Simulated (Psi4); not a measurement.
# MgHCl (SMILES [MgH][Cl]): wB97X-D/def2-QZVP (density fitting, sweep point 5)

Aim: the vertical electron affinity of MgHCl at wB97X-D/def2-QZVP (density fitting, sweep point 5), from 2 runs. 

Program for the calculation: Psi4 1.11.

## 1. The structure to begin with

The species is MgHCl (3 atoms), meant as a singlet with charge 0. SMILES: `[MgH][Cl]`. Geometry: relaxed at PBE0-D4/def2-TZVP.

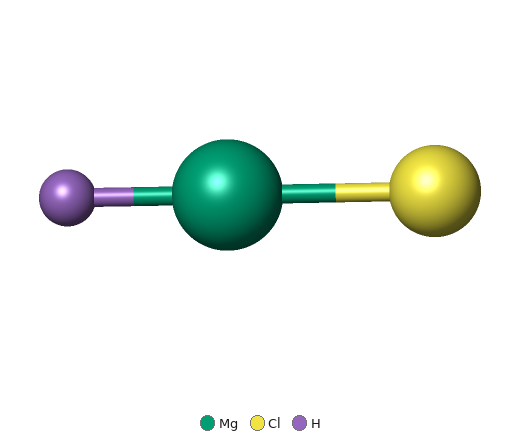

Viewed from a chosen angle; magnesium teal, chlorine yellow, hydrogen purple.

## 2. The energy at wB97X-D/def2-QZVP (density fitting, sweep point 5)

calc.inp

```
memory 1.6 GB

molecule geom {
  0 1
  Mg    -0.150000    -0.002000    -0.082600
  Cl     1.766500    -0.265500     0.937500
  H     -1.627500     0.202700    -0.868200
  symmetry c1
}

set basis def2-QZVP
set puream true
set scf_type df
set dft_radial_points 99
set dft_spherical_points 590

e_tot = energy('wb97x-d')
```

Command:

```console
psi4 -i calc.inp -o calc.out -n 1
```

calc.out:

```text
[...]
  Running in c1 symmetry.
[...]
  Nuclear repulsion =   55.450201829477777
[...]
  Multiplicity = 1
[...]
  Nalpha       = 15
  Nbeta        = 15
[...]
    Number of basis functions: 151
[...]
   @DF-RKS iter   1:  -660.90559400748077   -5.47660e-01   2.79457e-03 DIIS/ADIIS
[...]
   @DF-RKS iter   7:  -660.96745457531824   -1.90791e-07   6.87861e-07 DIIS
[...]
    Orbital Energies [Eh]
    ---------------------
    Doubly Occupied:
       1A   -101.656803     2A    -47.000148     3A     -9.540858
       4A     -7.283251     5A     -7.281258     6A     -7.281258
       7A     -3.253452     8A     -1.986229     9A     -1.986229
      10A     -1.978867    11A     -0.871013    12A     -0.433871
      13A     -0.389735    14A     -0.389735    15A     -0.373427
[...]
  @DF-RKS Final Energy:  -660.96745457531824
   => Energetics <=
    Nuclear Repulsion Energy =             55.4502018294777770
    One-Electron Energy =               -1026.8357325681429302
    Two-Electron Energy =                 343.2534462043268491
    DFT Exchange-Correlation Energy =     -32.8351686975084505
    Empirical Dispersion Energy =          -0.0002013434714032
    VV10 Nonlocal Energy =                  0.0000000000000000
    Total Energy =                       -660.9674545753181292
[...]
 Multipole Moments:
 ------------------------------------------------------------------------------------
     Multipole            Electronic (a.u.)      Nuclear  (a.u.)        Total (a.u.)
 ------------------------------------------------------------------------------------
 L = 1.  Multiply by 2.5417464519 to convert [e a0] to [Debye]
 Dipole X            :          2.9925117           -3.5954100           -0.6028983
 Dipole Y            :         -0.4032800            0.4821640            0.0788840
 Dipole Z            :          0.0000000            0.0000000            0.0000000
 Magnitude           :                                                    0.6080371
[...]
```

Run time: 6.3 s. Hardware: 1 thread of Intel Xeon 6975P-C (Granite Rapids), shared host; peak memory 0.89 GiB.

## 3. The doublet anion

job.inp

```
memory 1600 MB

molecule {
  -1 2
  Mg    -0.150000    -0.002000    -0.082600
  Cl     1.766500    -0.265500     0.937500
  H     -1.627500     0.202700    -0.868200
  symmetry c1
}

set globals {
  basis                def2-QZVP
  reference            uks
  puream               true
  scf_type             df
  dft_radial_points    99
  dft_spherical_points 590
  maxiter              150
}

result = energy('wb97x-d')
```

Command:

```console
psi4 -n 1 job.inp job.out
```

job.out:

```text
[...]
  Running in c1 symmetry.
[...]
  Nuclear repulsion =   55.450201829477777
[...]
  Multiplicity = 2
[...]
  Nalpha       = 16
  Nbeta        = 15
[...]
    Number of basis functions: 151
[...]
   @DF-UKS iter   1:  -660.83784123907446   -4.79908e-01   3.21734e-03 DIIS/ADIIS
[...]
   @DF-UKS iter  10:  -660.94921895441041   -5.84941e-07   6.76451e-07 DIIS
[...]
   @S^2 Observed:                7.522503237E-01
[...]
    Orbital Energies [Eh]
    ---------------------
    Alpha Occupied:
       1A   -101.480675     2A    -46.797099     3A     -9.365380
       4A     -7.107318     5A     -7.105842     6A     -7.105842
       7A     -3.048683     8A     -1.780661     9A     -1.780661
      10A     -1.776065    11A     -0.697761    12A     -0.260059
      13A     -0.217202    14A     -0.217202    15A     -0.201700
      16A      0.019025
    Alpha Virtual:
      17A      0.151878    18A      0.151878    19A      0.189019
      20A      0.236959    21A      0.261963    22A      0.261963
      23A      0.267119    24A      0.267119    25A      0.297054
[...]
  @DF-UKS Final Energy:  -660.94921895441041
   => Energetics <=
    Nuclear Repulsion Energy =             55.4502018294777770
    One-Electron Energy =               -1032.3658220579472982
    Two-Electron Energy =                 348.8425742255521982
    DFT Exchange-Correlation Energy =     -32.8759716080216720
    Empirical Dispersion Energy =          -0.0002013434714032
    VV10 Nonlocal Energy =                  0.0000000000000000
    Total Energy =                       -660.9492189544104122
[...]
 Multipole Moments:
 ------------------------------------------------------------------------------------
     Multipole            Electronic (a.u.)      Nuclear  (a.u.)        Total (a.u.)
 ------------------------------------------------------------------------------------
 L = 1.  Multiply by 2.5417464519 to convert [e a0] to [Debye]
 Dipole X            :          4.5517809           -3.5954100            0.9563709
 Dipole Y            :         -0.5791765            0.4821640           -0.0970125
 Dipole Z            :         -0.0000001            0.0000000           -0.0000001
 Magnitude           :                                                    0.9612787
[...]
```

Wall time 10 s (1 thread of Intel Xeon 6975P-C (Granite Rapids), shared host); peak memory 0.9 GiB.

## 4. Outcome

At wB97X-D/def2-QZVP (density fitting, sweep point 5):

| quantity | value |
| --- | --- |
| singlet MgHCl: total energy | -660.96745 Eh |
| singlet MgHCl: dipole moment | 1.55 D |
| singlet MgHCl: HOMO energy | -10.16 eV |
| singlet MgHCl: LUMO energy | 0.51 eV |
| singlet MgHCl: HOMO–LUMO gap | 10.67 eV |
| singlet MgHCl: dispersion energy | -0.53 kJ/mol |
| doublet anion: total energy | -660.94922 Eh |
| doublet anion: HOMO energy (highest over α and β) | 0.52 eV |
| doublet anion: LUMO energy (lowest over α and β) | 4.13 eV |
| doublet anion: dispersion energy | -0.53 kJ/mol |
| doublet anion: ⟨S²⟩ | 0.752 |
| vertical electron affinity (to the doublet anion) | -0.496 eV |

The anion lies 0.50 eV (47.9 kJ/mol) above the neutral: the electron isn't bound at this level, and such a value depends on the basis. Without diffuse functions anions come out too high. The HOMO (doublet anion) lies at positive energy, 0.52 eV; only total energies tell whether the electron is bound.
